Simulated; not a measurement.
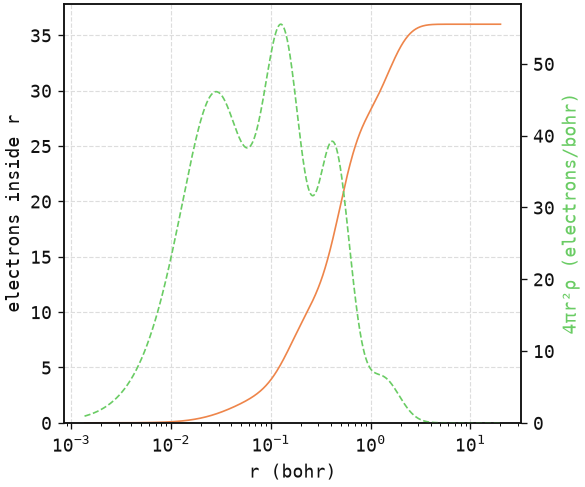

System: Rb⁺ (Z = 37, 36 electrons), configuration [Kr]. The calculation used the in-house radial solver at this level: scalar-relativistic Kohn-Sham, exchange-only LDA, spin-unpolarised, spherical densities, finite nucleus.

```
Z 37
configuration [Kr] 5s0 4d0 5p0 4f0
relativity scalar-relativistic
functional lda,
spin unpolarised
nucleus finite rms 4.2036 fm
c 137.035999084
```

Launched within a batch that task.json describes:
```bash
python run_ks.py task.json out
```

The plot shows the number of electrons inside radius r (solid) and the radial density 4πr²ρ (dashed).

Q: Describe it and give its main numbers.

Answer: The count levels off at 36 electrons. Half of them lie within 0.454 bohr, 90 % within 1.64 bohr and 99 % within 2.93 bohr. The radial density has minima at 0.0579 and 0.263 bohr, where the count stands at 2.0 and 11.0; these part the shells that the density resolves.

Run time: the run behind this took 4.7 s of wall time on one thread (processor not recorded).
